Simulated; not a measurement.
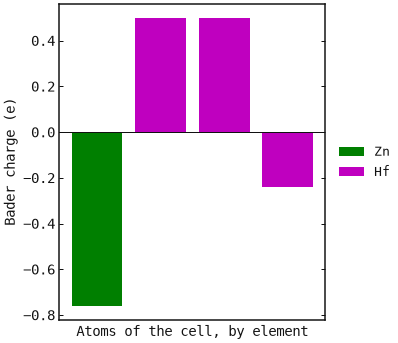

Bader charges of the atoms (positive: electrons lost).

Structure: Hf$_{3}$Zn, space group Fm-3m (No. 225), 4 atoms in the cell.

Level of theory: DFT PBE, scalar-relativistic, plane waves, PAW, no spin polarisation, 12×12×12 k mesh, 420 eV cutoff.

What are the charges by element?

Answer. The Bader charges are Hf from −0.24 to +0.50 e and Zn −0.76 e. Electrons move from Hf to Zn, 0.8 e a cell.

Are all Hf atoms alike?

Answer. The charges of the Hf atoms differ by up to 0.74 e, so they sit on unlike sites.

The structure is an invented one, so it need not be a known or stable phase. Spin-orbit coupling is left out, which matters for Hf.

Run time: the PBE single point behind this (4 atoms in its input) took 44 s of wall time on one thread of Intel Xeon 6975P-C (Granite Rapids), with a peak memory of 0.67 GiB. The host was shared, and the program was a development build.
